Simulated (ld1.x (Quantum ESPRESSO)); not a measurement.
# Pr: generating and testing a TM potential, part 2 of 2

Task: generate the file, and judge it by its errors in other configurations, its logarithmic derivatives, its ghosts and its cutoff.

ld1.x (Quantum ESPRESSO) 7.5; PBE, scalar-relativistic. The steps go on from the part before.

## Step 3: Testing the new file in other configurations

Pr.test.in reads:

```
 &input
   title='Pr', zed=59., rel=1, dft='PBE', iswitch=2,
   config='[Xe] 4f3 5d0 6s1.5 6p0'
 /
 &test
   file_pseudo='Pr.UPF', nconf=8,
   configts(1)='4f3 5d0 6s1.5 6p0',
   configts(2)='4f3 5d0 6s2 6p0',
   configts(3)='4f3 5d0 6s1 6p0',
   configts(4)='4f3 5d0 6s0 6p0',
   configts(5)='4f2 5d0 6s0 6p0',
   configts(6)='4f1 5d0 6s0 6p0',
   configts(7)='4f2 5d1 6s1 6p0',
   configts(8)='4f3 5d0 6s0 6p1'
 /
```

Launch:

```
$ ld1.x < Pr.test.in > Pr.test.out
```

Pr.test.out, the pseudopotential blocks, each with the warnings that came before it:

```text
     ---------------------- Testing the pseudopotential ----------------------

     Pr
     scalar relativistic calculation

     atomic number is 59.00   valence charge is  5.00
     dft =PBE   lsd =0 sic =0 latt =0  beta=0.20 tr2=1.0E-14
     mesh =1255 r(mesh) =  99.23220 xmin = -7.00 dx = 0.01250

     n l     nl             e AE (Ry)        e PS (Ry)    De AE-PS (Ry)
     4 3     4F   1( 3.00)       -0.29370       -0.29370       -0.00000
     3 2     5D   1( 0.00)       -0.33551       -0.33551       -0.00000
     1 0     6S   1( 1.50)       -0.41889       -0.41889       -0.00000
     2 1     6P   1( 0.00)       -0.23117       -0.23117       -0.00000

     eps = 9.8E-16  iter =  6

     Etot =  -18474.500674 Ry,   -9237.250337 Ha, -251358.386777 eV
     Etotps =   -10.305073 Ry,      -5.152536 Ha,    -140.207659 eV

     Ekin =      50.514561 Ry,      25.257281 Ha,     687.285621 eV
     Encl =     -29.534674 Ry,     -14.767337 Ha,    -401.839705 eV
     Ehrt =       9.701368 Ry,       4.850684 Ha,     131.993839 eV
     Ecxc =      -3.222966 Ry,      -1.611483 Ha,     -43.850690 eV
     Epseu=     -37.763363 Ry,     -18.881681 Ha,    -513.796723 eV

     ---------------------- End of pseudopotential test ----------------------

     Warning: n=2, l=1 expected 0 nodes, found 1
     ---------------------- Testing the pseudopotential ----------------------

     Pr
     scalar relativistic calculation

     atomic number is 59.00   valence charge is  5.00
     dft =PBE   lsd =0 sic =0 latt =0  beta=0.20 tr2=1.0E-14
     mesh =1255 r(mesh) =  99.23220 xmin = -7.00 dx = 0.01250

     n l     nl             e AE (Ry)        e PS (Ry)    De AE-PS (Ry)
     4 3     4F   1( 3.00)       -0.09188       -0.08649       -0.00540  !
     3 2     5D   1( 0.00)       -0.14869       -0.14848       -0.00021
     1 0     6S   1( 2.00)       -0.25442       -0.25393       -0.00049
     2 1     6P   1( 0.00)       -0.09148       -0.09148        0.00000

     eps = 5.6E-15  iter = 18

     Etot =  -18474.668431 Ry,   -9237.334216 Ha, -251360.669226 eV
     Etotps =   -10.472806 Ry,      -5.236403 Ha,    -142.489778 eV
     dEtot_ae =      -0.167757 Ry
     dEtot_ps =      -0.167733 Ry,   Delta E=      -0.000024 Ry

     Ekin =      50.211677 Ry,      25.105839 Ha,     683.164669 eV
     Encl =     -30.584629 Ry,     -15.292315 Ha,    -416.125079 eV
     Ehrt =      10.649119 Ry,       5.324559 Ha,     144.888644 eV
     Ecxc =      -3.349760 Ry,      -1.674880 Ha,     -45.575802 eV
     Epseu=     -37.399213 Ry,     -18.699606 Ha,    -508.842209 eV

     ---------------------- End of pseudopotential test ----------------------

     ---------------------- Testing the pseudopotential ----------------------

     Pr
     scalar relativistic calculation

     atomic number is 59.00   valence charge is  5.00
     dft =PBE   lsd =0 sic =0 latt =0  beta=0.20 tr2=1.0E-14
     mesh =1255 r(mesh) =  99.23220 xmin = -7.00 dx = 0.01250

     n l     nl             e AE (Ry)        e PS (Ry)    De AE-PS (Ry)
     4 3     4F   1( 3.00)       -0.51664       -0.52366        0.00701  !
     3 2     5D   1( 0.00)       -0.53977       -0.53911       -0.00066
     1 0     6S   1( 1.00)       -0.59394       -0.59151       -0.00244
     2 1     6P   1( 0.00)       -0.38207       -0.38343        0.00135

     eps = 8.9E-15  iter = 20

     Etot =  -18474.247966 Ry,   -9237.123983 Ha, -251354.948500 eV
     Etotps =   -10.052617 Ry,      -5.026309 Ha,    -136.772823 eV
     dEtot_ae =       0.252709 Ry
     dEtot_ps =       0.252456 Ry,   Delta E=       0.000253 Ry

     Ekin =      50.813628 Ry,      25.406814 Ha,     691.354627 eV
     Encl =     -28.360033 Ry,     -14.180017 Ha,    -385.857906 eV
     Ehrt =       8.756725 Ry,       4.378362 Ha,     119.141312 eV
     Ecxc =      -3.092391 Ry,      -1.546195 Ha,     -42.074119 eV
     Epseu=     -38.170546 Ry,     -19.085273 Ha,    -519.336737 eV

     ---------------------- End of pseudopotential test ----------------------

     ---------------------- Testing the pseudopotential ----------------------

     Pr
     scalar relativistic calculation

     atomic number is 59.00   valence charge is  5.00
     dft =PBE   lsd =0 sic =0 latt =0  beta=0.20 tr2=1.0E-14
     mesh =1255 r(mesh) =  99.23220 xmin = -7.00 dx = 0.01250

     n l     nl             e AE (Ry)        e PS (Ry)    De AE-PS (Ry)
     4 3     4F   1( 3.00)       -1.01718       -1.02568        0.00850  !
     3 2     5D   1( 0.00)       -0.99255       -0.96587       -0.02667  !
     1 0     6S   1( 0.00)       -0.96939       -0.91092       -0.05847  !
     2 1     6P   1( 0.00)       -0.69991       -0.82497        0.12506  !

     eps = 7.6E-15  iter = 13

     Etot =  -18473.466989 Ry,   -9236.733495 Ha, -251344.322773 eV
     Etotps =    -9.294594 Ry,      -4.647297 Ha,    -126.459389 eV
     dEtot_ae =       1.033685 Ry
     dEtot_ps =       1.010479 Ry,   Delta E=       0.023206 Ry

     Ekin =      51.464227 Ry,      25.732113 Ha,     700.206473 eV
     Encl =     -25.766278 Ry,     -12.883139 Ha,    -350.568072 eV
     Ehrt =       7.020537 Ry,       3.510269 Ha,      95.519277 eV
     Ecxc =      -2.874149 Ry,      -1.437074 Ha,     -39.104787 eV
     Epseu=     -39.138931 Ry,     -19.569465 Ha,    -532.512281 eV

     ---------------------- End of pseudopotential test ----------------------

     Warning: n=4, l=3 expected 0 nodes, found 1
     ---------------------- Testing the pseudopotential ----------------------

     Pr
     scalar relativistic calculation

     atomic number is 59.00   valence charge is  5.00
     dft =PBE   lsd =0 sic =0 latt =0  beta=0.20 tr2=1.0E-14
     mesh =1255 r(mesh) =  99.23220 xmin = -7.00 dx = 0.01250

     n l     nl             e AE (Ry)        e PS (Ry)    De AE-PS (Ry)
     4 3     4F   1( 2.00)       -2.18949       -2.36910        0.17961  !
     3 2     5D   1( 0.00)       -1.75753       -1.78019        0.02266  !
     1 0     6S   1( 0.00)       -1.54450       -1.44456       -0.09993  !
     2 1     6P   1( 0.00)       -1.19746       -1.19746        0.00000

     eps = 5.4E-15  iter = 16

     Etot =  -18471.881003 Ry,   -9235.940502 Ha, -251322.744337 eV
     Etotps =    -7.617571 Ry,      -3.808785 Ha,    -103.642332 eV
     dEtot_ae =       2.619671 Ry
     dEtot_ps =       2.687502 Ry,   Delta E=      -0.067831 Ry

     Ekin =      37.667534 Ry,      18.833767 Ha,     512.492902 eV
     Encl =     -17.865723 Ry,      -8.932862 Ha,    -243.075550 eV
     Ehrt =       3.394189 Ry,       1.697095 Ha,      46.180295 eV
     Ecxc =      -1.860457 Ry,      -0.930229 Ha,     -25.312809 eV
     Epseu=     -28.953113 Ry,     -14.476557 Ha,    -393.927170 eV

     ---------------------- End of pseudopotential test ----------------------

     Warning: n=1, l=0 expected 0 nodes, found 1
     ---------------------- Testing the pseudopotential ----------------------

     Pr
     scalar relativistic calculation

     atomic number is 59.00   valence charge is  5.00
     dft =PBE   lsd =0 sic =0 latt =0  beta=0.20 tr2=1.0E-14
     mesh =1255 r(mesh) =  99.23220 xmin = -7.00 dx = 0.01250

     n l     nl             e AE (Ry)        e PS (Ry)    De AE-PS (Ry)
     4 3     4F   1( 1.00)       -3.56825       -3.84491        0.27666  !
     3 2     5D   1( 0.00)       -2.63388       -2.70728        0.07340  !
     1 0     6S   1( 0.00)       -2.19671       -2.08501       -0.11170  !
     2 1     6P   1( 0.00)       -1.77853       -1.77853        0.00000

     eps = 9.2E-15  iter = 16

     Etot =  -18469.013704 Ry,   -9234.506852 Ha, -251283.732735 eV
     Etotps =    -4.512978 Ry,      -2.256489 Ha,     -61.402195 eV
     dEtot_ae =       5.486971 Ry
     dEtot_ps =       5.792095 Ry,   Delta E=      -0.305124 Ry

     Ekin =      19.936089 Ry,       9.968045 Ha,     271.244311 eV
     Encl =      -9.110893 Ry,      -4.555447 Ha,    -123.960016 eV
     Ehrt =       0.888410 Ry,       0.444205 Ha,      12.087429 eV
     Ecxc =      -0.805910 Ry,      -0.402955 Ha,     -10.964964 eV
     Epseu=     -15.420674 Ry,      -7.710337 Ha,    -209.808956 eV

     ---------------------- End of pseudopotential test ----------------------

     ---------------------- Testing the pseudopotential ----------------------

     Pr
     scalar relativistic calculation

     atomic number is 59.00   valence charge is  5.00
     dft =PBE   lsd =0 sic =0 latt =0  beta=0.20 tr2=1.0E-14
     mesh =1255 r(mesh) =  99.23220 xmin = -7.00 dx = 0.01250

     n l     nl             e AE (Ry)        e PS (Ry)    De AE-PS (Ry)
     4 3     4F   1( 2.00)       -0.89661       -1.00542        0.10881  !
     3 2     5D   1( 1.00)       -0.63059       -0.69193        0.06134  !
     1 0     6S   1( 1.00)       -0.63409       -0.63932        0.00523  !
     2 1     6P   1( 0.00)       -0.40494       -0.40494        0.00000

     eps = 7.4E-16  iter = 15

     Etot =  -18474.131358 Ry,   -9237.065679 Ha, -251353.361970 eV
     Etotps =    -9.906036 Ry,      -4.953018 Ha,    -134.778491 eV
     dEtot_ae =       0.369316 Ry
     dEtot_ps =       0.399036 Ry,   Delta E=      -0.029720 Ry

     Ekin =      38.604899 Ry,      19.302449 Ha,     525.246405 eV
     Encl =     -25.353821 Ry,     -12.676911 Ha,    -344.956308 eV
     Ehrt =       7.280671 Ry,       3.640335 Ha,      99.058574 eV
     Ecxc =      -2.543849 Ry,      -1.271925 Ha,     -34.610830 eV
     Epseu=     -27.893936 Ry,     -13.946968 Ha,    -379.516331 eV

     ---------------------- End of pseudopotential test ----------------------

     ---------------------- Testing the pseudopotential ----------------------

     Pr
     scalar relativistic calculation

     atomic number is 59.00   valence charge is  5.00
     dft =PBE   lsd =0 sic =0 latt =0  beta=0.20 tr2=1.0E-14
     mesh =1255 r(mesh) =  99.23220 xmin = -7.00 dx = 0.01250

     n l     nl             e AE (Ry)        e PS (Ry)    De AE-PS (Ry)
     4 3     4F   1( 3.00)       -0.59704       -0.55404       -0.04300  !
     3 2     5D   1( 0.00)       -0.60265       -0.56361       -0.03904  !
     1 0     6S   1( 0.00)       -0.64026       -0.60182       -0.03844  !
     2 1     6P   1( 1.00)       -0.42707       -0.41037       -0.01670  !

     eps = 3.0E-15  iter = 20

     Etot =  -18474.035294 Ry,   -9237.017647 Ha, -251352.054949 eV
     Etotps =    -9.852387 Ry,      -4.926194 Ha,    -134.048558 eV
     dEtot_ae =       0.465381 Ry
     dEtot_ps =       0.452686 Ry,   Delta E=       0.012695 Ry

     Ekin =      50.937089 Ry,      25.468544 Ha,     693.034396 eV
     Encl =     -28.272991 Ry,     -14.136495 Ha,    -384.673637 eV
     Ehrt =       8.642568 Ry,       4.321284 Ha,     117.588128 eV
     Ecxc =      -3.080887 Ry,      -1.540444 Ha,     -41.917610 eV
     Epseu=     -38.078166 Ry,     -19.039083 Ha,    -518.079835 eV

     ---------------------- End of pseudopotential test ----------------------
```

Excitation and ionisation energies from 4f3 5d0 6s1.5 6p0, with the error of the potential. A star marks tests that logged a warning. The frozen-core shift comes from a second all-electron run, not shown, with the core orbitals held at their reference shape; it is that run's ΔE less the relaxed one.

| valence configuration | charge | ΔE all-electron (eV) | error AE − PS (meV) | frozen-core shift (meV) |
| --- | --- | --- | --- | --- |
| 4f3 5d0 6s2 6p0 * | 0 | -2.282 | -0.3 | -0.1 |
| 4f3 5d0 6s1 6p0 | +1 | 3.438 | +3.4 | +3.5 |
| 4f3 5d0 6s0 6p0 | +2 | 14.064 | +316 | +45 |
| 4f2 5d0 6s0 6p0 * | +3 | 35.642 | -923 | +2050 |
| 4f1 5d0 6s0 6p0 * | +4 | 74.654 | -4151 | +9122 |
| 4f2 5d1 6s1 6p0 | +1 | 5.025 | -404 | +750 |
| 4f3 5d0 6s0 6p1 | +1 | 6.332 | +173 | +16 |

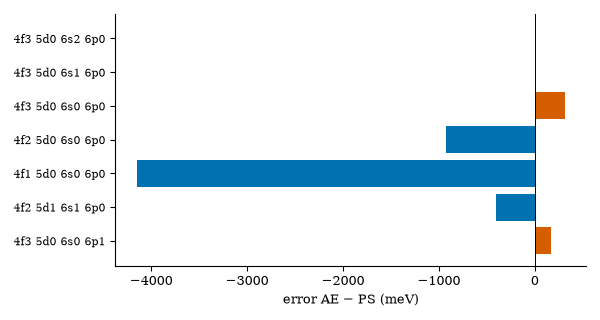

Error of the potential in each test configuration.

## Step 4: Logarithmic derivatives

Taken from the files of the generation run. The phase is arctan(r·u′/u) with u = r·R, unwrapped, with energies in Ry. A pole is an energy at which the radial function vanishes at the test radius. The pseudo phase is shifted by a multiple of π to meet the all-electron one at the reference energy. Levels narrower than the energy grid can be missing from the poles. The last column is the largest difference on the grid between −1 and +1 Ry.

```tsv
channel	radius (bohr)	reference (Ry)	poles AE	poles PS	window around the reference with phases within 0.05 rad (Ry)	largest difference near zero (rad)
s	4.39	-0.42	0.22, 3.40	-1.15, 0.25, 3.21	-1.1 to 1.1	0.027
p	4.39	-0.23	-1.77, 0.83, 4.20	-0.08, 0.95, 3.77	-1.7 to -0.2	3.112
d	4.39	-0.34	-0.16, 2.02	-0.16, 2.02	below 3.5	0.000
f	4.39	-0.29	-0.28, 1.36, 3.90	-0.28, 1.49, 4.56	below 0.3	0.123
```

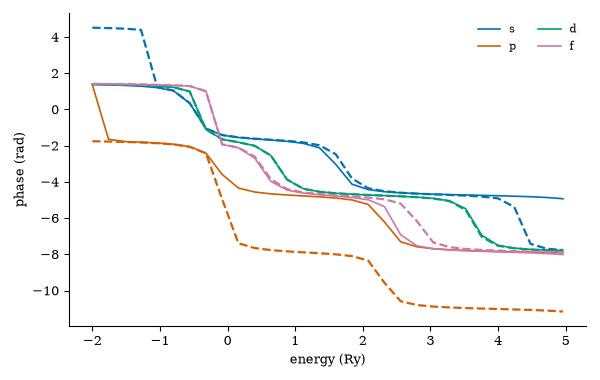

All-electron (solid) and pseudo (dashed) phases against energy.

## Step 5: Cutoff and ghost test in a Bessel basis

A separate test, outside the generator: the pseudo-atom's Hamiltonian at the reference potential is diagonalised in spherical Bessel functions j_l(qr) that vanish at 20 bohr, with q² up to the cutoff.

All-electron valence levels (Ry): 6s -0.4189, 6p -0.2312, 5d -0.3355, 4f -0.2937. The lowest levels of each channel (Ry) by cutoff; the last column sums, over occupied levels, occupation times the distance from the level at 400 Ry. A positive value at high cutoff is not a bound level.

```tsv
cutoff (Ry)	s #1	s #2	p #1	d #1	f #1	Σ f·Δε (mRy)
8	-1.0592	-0.4113	-0.2311	-0.3180	0.0068	912.8
15	-1.1590	-0.4180	-0.2312	-0.3352	0.0067	902.7
30	-1.1604	-0.4186	-0.2312	-0.3355	0.0067	901.7
45	-1.1611	-0.4188	-0.2312	-0.3355	0.0066	901.0
60	-1.1613	-0.4189	-0.2312	-0.3355	0.0061	899.4
90	-1.1614	-0.4189	-0.2312	-0.3355	-0.2217	216.1
120	-1.1614	-0.4189	-0.2312	-0.3355	-0.2916	6.4
140	-1.1614	-0.4189	-0.2312	-0.3355	-0.2934	1.0
160	-1.1614	-0.4189	-0.2312	-0.3355	-0.2935	0.8
200	-1.1614	-0.4189	-0.2312	-0.3355	-0.2936	0.2
400	-1.1614	-0.4189	-0.2312	-0.3355	-0.2937	0.0
```

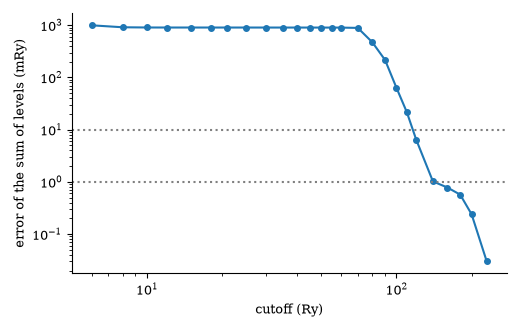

Occupation-weighted error of the valence levels against the cutoff; the dotted lines mark 10 and 1 mRy.

The sum stays within 10 mRy from 120 Ry and within 1 mRy from 160 Ry. The sum leaves out empty levels, which can need more. Ghost test: ghost state, bound below the all-electron valence or empty levels of the same l: s at -15.8 eV.

## Step 6: Summary of results

The summary covers parts 1 to 2.

```
                                                quantity                                                           value
               cutoffs for 10 and 1 mRy, occupied levels                                               120 Ry and 160 Ry
                                            bound ghosts                                                  s at -15.80 eV
                            largest test error (AE − PS)  -4151 meV, for 4f1 5d0 6s0 6p0 (one of 3 tests with a warning)
largest phase difference near zero energy, channels read                                                       3.112 rad
```

In words: It has a bound ghost (s), a state that the atom doesn't have, and that rules the file out. The worst unpolarised test, 4f1 5d0 6s0 6p0, is off by 4151 meV on 74.7 eV; by total energies transferability rates as poor. That test lies far up in energy; among those under 40 eV, nearer to bonding, the largest error is 923 meV. It counts as hard, with 120 Ry needed at the looser tolerance. The slowest occupied level is 4f: taken alone it needs 140 Ry to come within 1 mRy, against 12 Ry for 6s. Near zero energy the largest phase difference among the channels read is 3.11 rad, in the p channel. A step near π is an extra or missing state, not a misfit of shape. The pseudo curves have poles with no partner nearby in the atom's: s at -1.15 Ry, p at -0.08 Ry.

The calculation behind this took 2.6 s (wall time) on one thread (processor not recorded).
